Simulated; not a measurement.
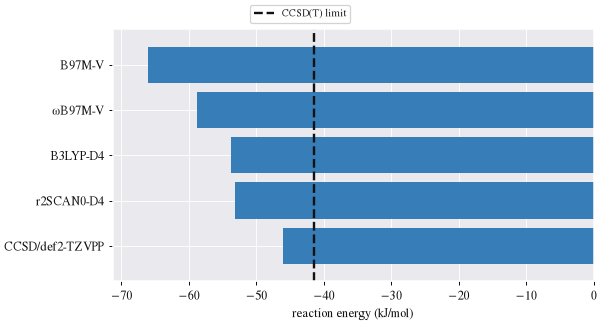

Electronic reaction energy of C₂H₆ClNSn (C[N](C)[Sn][Cl]) [singlet] + HF (F) → SnClF ([F][Sn][Cl]) [singlet] + C₂H₇N (CNC) (SMILES in brackets) at several levels (functionals in def2-TZVPP unless a basis is named), isolated molecules at PBE0-D4 triple-zeta geometries, minima by their frequencies, no zero-point or thermal terms. The line is frozen-core CCSD(T) at the basis limit (MP2 extrapolated from triple and quadruple zeta, plus CCSD(T) less MP2 in a smaller set). The distance of CCSD/def2-TZVPP to the limit includes basis error. Core potentials past Kr.

> What range do the values span, the line included?

From −66.0 kJ/mol (B97M-V) to −41.5 kJ/mol (CCSD(T) limit).

> What do zero-point energy and temperature add?

Zero-point change 7.5 kJ/mol; at 298.15 K and 1 bar the CCSD(T) limit plus thermal terms gives an enthalpy of reaction of −37.6 and a free energy of −46.5 kJ/mol (harmonic PBE0-D4 modes, ideal gas).

Caveats: outer-core shells are correlated without core-valence functions, which makes the correlated values less sure; spin-orbit coupling is left out, and with Sn it can shift these values; one conformer of each flexible molecule.
